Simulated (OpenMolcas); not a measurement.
Run report: COS, single-point calculation

COS, SMILES O=C=S, computed with CASSCF/STO-3G (OpenMolcas 26.06).

A bond length was changed on purpose from its optimised value.

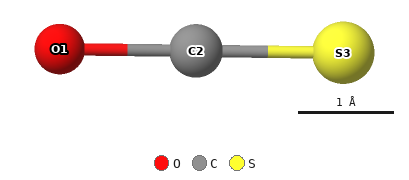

*The input geometry (ball-and-stick view, seen on its broad side; atoms are numbered from 1 in the order of the input).*

Bond lengths as drawn: C–O 1.44 Å and C–S 1.56 Å.

Input file:
```
* COS CASSCF

&gateway
  baslib
  $CurrDir
  coord
  3
  angstrom
  O        1.128302       0.837562       0.712417
  C        0.096740       0.071800       0.061080
  S       -1.018720      -0.756210      -0.643230
  basis
  STO-3G
  group
  NoSym

&seward

&rasscf
  fileorb
  $CurrDir/step1.ScfOrb
  spin
  1
  nactel
  2 0 0
  inactive
  14
  ras2
  2
  orblisting
  Nothing
```

Run on 1 thread of Arm Neoverse V1, 24 GiB of memory available, shared host.

Run as:
```bash
export MOLCAS_MEM=1860
pymolcas step2.input > step2.log
```

What the program printed:
```
--- Start Module: gateway ---

                                              &GATEWAY

                       available to each process: 1.9 GB of memory, 1 thread

 Basis Set     1 Label: O.STO-3G
 Basis set is read from library:.
 basistype.tbl is not found

 Basis Set     2 Label: C.STO-3G
 Basis set is read from library:.
 basistype.tbl is not found

 Basis Set     3 Label: S.STO-3G
 Basis set is read from library:.
 basistype.tbl is not found

++    Symmetry information:
      ---------------------

                    Character Table for C1

                             E
                    a        1  x, y, xy, Rz, z, xz, Ry, yz, Rx, I
--

++    Basis set information:
      ----------------------

      Basis set label: O.STO-3G.........

      Electronic valence basis set:
      ------------------
      Associated Effective Charge   8.000000 au
      Associated Actual Charge      8.000000 au
      Nuclear Model: Point charge

      Shell  nPrim  nBasis  Cartesian Spherical Contaminant
         s       6       2        X
         p       3       1        X

      Basis set label: C.STO-3G.........

      Electronic valence basis set:
      ------------------
      Associated Effective Charge   6.000000 au
      Associated Actual Charge      6.000000 au
      Nuclear Model: Point charge

      Shell  nPrim  nBasis  Cartesian Spherical Contaminant
         s       6       2        X
         p       3       1        X

      Basis set label: S.STO-3G.........

      Electronic valence basis set:
      ------------------
      Associated Effective Charge  16.000000 au
      Associated Actual Charge     16.000000 au
      Nuclear Model: Point charge

      Shell  nPrim  nBasis  Cartesian Spherical Contaminant
         s       9       3        X
         p       6       2        X
--

++    Molecular structure info:
      -------------------------

                    ************************************************
                    **** Cartesian Coordinates / bohr, angstrom ****
                    ************************************************

     Center  Label                x              y              z                     x              y              z
        1      O1               2.132182       1.582763       1.346273              1.128302       0.837562       0.712417
        2      C2               0.182812       0.135682       0.115424              0.096740       0.071800       0.061080
        3      S3              -1.925102      -1.429030      -1.215529             -1.018720      -0.756210      -0.643230

                    ***************************************
                    *    InterNuclear Distances / bohr    *
                    ***************************************

               1 O1            2 C2            3 S3
    1 O1       0.000000
    2 C2       2.721961        0.000000
    3 S3       5.665269        2.943308        0.000000

                    *******************************************
                    *    InterNuclear Distances / angstrom    *
                    *******************************************

               1 O1            2 C2            3 S3
    1 O1       0.000000
    2 C2       1.440400        0.000000
    3 S3       2.997931        1.557531        0.000000

                    **************************************
                    *    Valence Bond Angles / degree    *
                    **************************************
                          Atom centers                 Phi
                      1 O1       2 C2       3 S3       180.00
--

            Nuclear Potential Energy             72.84451731 au

--- Stop Module: gateway /rc=_RC_ALL_IS_WELL_ ---

--- Start Module: seward ---

                                              &SEWARD

                       available to each process: 1.9 GB of memory, 1 thread

               SEWARD will generate:
                  Multipole Moment integrals up to order  2
                  Kinetic Energy integrals
                  Nuclear Attraction integrals (point charge)
                  One-Electron Hamiltonian integrals
                  Velocity integrals
                  Orbital angular momentum around ( -0.4211  -0.3126  -0.2659 )
                  Velocity quadrupole around ( -0.4211  -0.3126  -0.2659 )
                  Two-Electron Repulsion integrals

                   Integrals are discarded if absolute value <: 1.00E-14
                   Integral cutoff threshold is set to       <: 1.00E-16

            Nuclear Potential Energy             72.84451731 au

      Basis set specifications :
      Symmetry species         a
      Basis functions           19

--- Stop Module: seward /rc=_RC_ALL_IS_WELL_ ---

--- Start Module: rasscf ---

                                              &RASSCF

                       available to each process: 1.9 GB of memory, 1 thread

      Header of the ONEINT file:
      --------------------------

      OrdInt status: non-squared

      Cartesian coordinates in angstrom:
      -----------------------------------------------------
      No.  Label        X            Y            Z
      -----------------------------------------------------
       1   O1         1.12830200   0.83756200   0.71241700
       2   C2         0.09674000   0.07180000   0.06108000
       3   S3        -1.01872000  -0.75621000  -0.64323000
      -----------------------------------------------------
      Nuclear repulsion energy =   72.84451731

++    Wave function specifications:
      -----------------------------

      Number of closed shell electrons          28
      Number of electrons in active shells       2
      Max number of holes in RAS1 space          0
      Max nr of electrons in RAS3 space          0
      Number of inactive orbitals               14
      Number of active orbitals                  2
      Number of secondary orbitals               3
      Spin quantum number                      0.0
      State symmetry                             1
--

++    Orbital specifications:
      -----------------------

      Symmetry species                           1
                                                 a
      Frozen orbitals                            0
      Inactive orbitals                         14
      Active orbitals                            2
      RAS1 orbitals                              0
      RAS2 orbitals                              2
      RAS3 orbitals                              0
      Secondary orbitals                         3
      Deleted orbitals                           0
      Number of basis functions                 19
--

++    CI expansion specifications:
      ----------------------------

      Number of CSFs                             3
      Number of spin combinations                3
      Number of determinants                     4
      Number of root(s) required                 1
      Root chosen for geometry opt.              1
      CI root used                               1

      highest root included in the CI            1
      max. size of the explicit Hamiltonian      3
--

++    Optimization specifications:
      ----------------------------

      RASSCF algorithm: Conventional
      Maximum number of macro iterations       200
      Maximum number of SX iterations          100
      Threshold for RASSCF energy            1.000E-08
      Threshold for max MO rotation          1.000E-01
      Threshold for max BLB element          1.000E-04
      Level shift parameter                  5.000E-01
      Make Quasi-Newton update
--

      The MO-coefficients are taken from the file:
      step1.ScfOrb
      Title: SCF orbitals

      Total molecular charge    0.00

      ************************************************************************************************************************
      *                                            Wave function control section                                             *
      ************************************************************************************************************************

                                         RASSCF iterations: Energy and convergence statistics
                                         ----------------------------------------------------

          iter iter root      energy       change     param      element    value   shift minimum  type update hh:mm:ss
 Nr of preliminary CI iterations:   1
        1   1    5    1  -504.32894725    0.00E+00   3.10E-02   13  16 1  3.95E-02*  0.02   0.00    SX    NO    0:00:00
        2   1    5    1  -504.33120363   -2.26E-03* -1.43E-02   13  16 1  1.81E-02*  0.02   0.00    SX    NO    0:00:00
        3   1    5    1  -504.33237280   -1.17E-03*  1.86E-02   13  16 1  2.01E-02*  0.03   0.00    SX    NO    0:00:00
        4   1    5    1  -504.33314990   -7.77E-04*  2.91E-02   12  17 1 -1.17E-02*  0.03   0.00    SX    NO    0:00:00
        5   1    5    1  -504.33378460   -6.35E-04*  2.49E-01*  13  16 1  1.24E-02*  0.04   1.62    QN   YES    0:00:00
        6   1    6    1  -504.33809621   -4.31E-03*  8.51E-02   12  17 1  2.70E-02*  0.07   0.83    QN   YES    0:00:00
        7   1    8    1  -504.33642703    1.67E-03*  4.03E-02   14  17 1  4.95E-02*  0.04   0.26    LS   YES    0:00:00
        8   1    7    1  -504.33735004   -9.23E-04*  5.32E-02   14  17 1  1.82E-02*  0.05   2.50    LS   YES    0:00:00
        9   1    7    1  -504.33818649   -8.36E-04* -1.79E-02   13  16 1 -1.82E-02*  0.06   0.94    QN   YES    0:00:00
       10   1    7    1  -504.33981140   -1.62E-03*  3.08E-01*  14  17 1  2.06E-02*  0.06   1.46    QN   YES    0:00:00
       11   1   11    1  -504.34396454   -4.15E-03*  7.44E-02   11  18 1  1.37E-01*  0.13   0.67    QN   YES    0:00:00
       12   1    7    1  -504.34815555   -4.19E-03*  3.04E-02   11  19 1  3.89E-02*  0.05   0.54    LS   YES    0:00:00
       13   1    8    1  -504.34794316    2.12E-04* -6.91E-02   11  18 1  3.69E-02*  0.08   0.41    QN   YES    0:00:00
       14   1    8    1  -504.34964855   -1.71E-03* -8.54E-02   13  16 1  1.15E-02*  0.07   2.50    LS   YES    0:00:00
       15   1    8    1  -504.35010339   -4.55E-04*  2.87E-02   14  17 1  1.02E-02*  0.07   0.76    QN   YES    0:00:00
       16   1    8    1  -504.35032891   -2.26E-04*  2.76E-02   13  16 1  5.21E-03*  0.07   2.02    LS   YES    0:00:00
       17   1    8    1  -504.35036373   -3.48E-05*  1.67E-02   13  16 1  2.62E-03*  0.07   0.70    QN   YES    0:00:00
       18   1    7    1  -504.35041080   -4.71E-05* -4.76E-03   14  17 1  2.13E-03*  0.07   1.26    QN   YES    0:00:00
       19   1    6    1  -504.35041850   -7.69E-06*  3.01E-04   12  17 1 -3.42E-04*  0.07   1.12    QN   YES    0:00:00
       20   1    5    1  -504.35041877   -2.74E-07* -4.72E-04   12  17 1 -3.36E-04*  0.07   1.38    QN   YES    0:00:00
       21   1    5    1  -504.35041893   -1.58E-07* -1.76E-04   11  18 1 -1.67E-04*  0.07   0.75    QN   YES    0:00:00
       22   1    5    1  -504.35041898   -4.68E-08* -9.99E-05   11  18 1 -2.13E-04*  0.07   0.90    QN   YES    0:00:00
       23   1    5    1  -504.35041901   -3.39E-08* -3.31E-05   11  18 1 -9.23E-05   0.07   1.40    QN   YES    0:00:00
       24   1    5    1  -504.35041903   -1.97E-08* -8.75E-05   11  19 1  6.78E-05   0.07   1.29    QN   YES    0:00:00
       25   1    4    1  -504.35041905   -2.57E-08* -4.68E-05   11  18 1  7.30E-05   0.07   0.80    QN   YES    0:00:00
       26   1    4    1  -504.35041905    6.58E-09  -1.71E-05   11  18 1 -8.26E-05   0.07   0.33    QN   YES    0:00:00
      Convergence after 26 iterations
       27   1    4    1  -504.35041905   -4.16E-09  -1.71E-05   11  18 1 -1.42E-05   0.07   0.33    QN   YES    0:00:00

      ************************************************************************************************************************
                                                      Wave function printout:
                       occupation of active orbitals, and spin coupling of open shells (u,d: Spin up or down)
      ************************************************************************************************************************

      Note: transformation to natural orbitals
      has been made, which may change the order of the CSFs.

      printout of CI-coefficients larger than  0.05 for root  1
      energy=    -504.350419
      conf/sym  11     Coeff  Weight
             1  20   0.94889 0.90040
             3  02  -0.31560 0.09960

      Natural orbitals and occupation numbers for root  1
      sym 1:   1.800791   0.199209

      ************************************************************************************************************************
      *                                                    Final results                                                     *
      ************************************************************************************************************************

++    Final optimization conditions:
      ------------------------------

      Average CI energy                            -504.35041905
      RASSCF energy for state  1                   -504.35041905
      Super-CI energy                                -0.00000001
      RASSCF energy change                           -0.00000000
      Max change in MO coefficients              -1.618E-05
      Max non-diagonal density matrix element    -1.710E-05
      Maximum BLB matrix element                 -1.421E-05
      (orbital pair  11,  18 in symmetry   1)
      Norm of electronic gradient            5.707E-05
--

      Final state energy(ies):
      ------------------------

::    RASSCF root number  1 Total energy:   -504.35041905
      Von Neumann Entropy (Root   1) =  0.46774

      Mulliken population analysis for root number:  1
      -----------------------------------------------

++    Molecular charges:
      ------------------

      Mulliken charges per centre
      ---------------------------

                O1      C2      S3
      Total    8.0751  6.0492 15.8757

      N-E     -0.0751 -0.0492  0.1243

      Total electronic charge=   30.000000

      Total            charge=   -0.000000
--

      Expectation values of various properties for root number:  1
      -----------------------------------------------------------

++    Molecular properties:
      ---------------------

      Charge (e):
                      =   -0.0000
      Dipole Moment (debye):
      Origin of the operator (angstrom)=   -0.2228   -0.1654   -0.1407
                   X= -2.0845E-01               Y= -1.5472E-01               Z= -1.3162E-01           Total=  2.9106E-01
      Quadrupole Moment (debye*angstrom):
      Origin of the operator (angstrom)=   -0.2228   -0.1654   -0.1407
                  XX= -2.1339E+01              XY= -1.0269E+00              XZ= -1.1092E+00              YY= -2.0854E+01
                  YZ= -6.6360E-01              ZZ= -2.0265E+01
      In traceless form (debye*angstrom)
                  XX= -7.7973E-01              XY= -1.5404E+00              XZ= -1.6638E+00              YY= -5.1885E-02
                  YZ= -9.9540E-01              ZZ=  8.3161E-01
--

      Average orbitals are written to the RASORB file
      Natural orbitals for root   1 are written to the RASORB.1 file
      Spin density orbitals for root   1 are written to the SPDORB.1 file

--- Stop Module: rasscf /rc=_RC_ALL_IS_WELL_ ---

.##################.
.# Happy landing! #.
.##################.

    Timing: Wall=1.80 User=1.32 System=0.47
```

Results in brief:

```json
{"quantity": "outcome", "value": "converged"}
{"quantity": "total energy", "value": "−504.350419 hartree"}
{"quantity": "CASSCF energy", "value": "−504.350419 hartree"}
{"quantity": "basis functions", "value": "19"}
{"quantity": "wall time", "value": "2 s"}
{"quantity": "peak memory", "value": "0.37 GiB"}
```
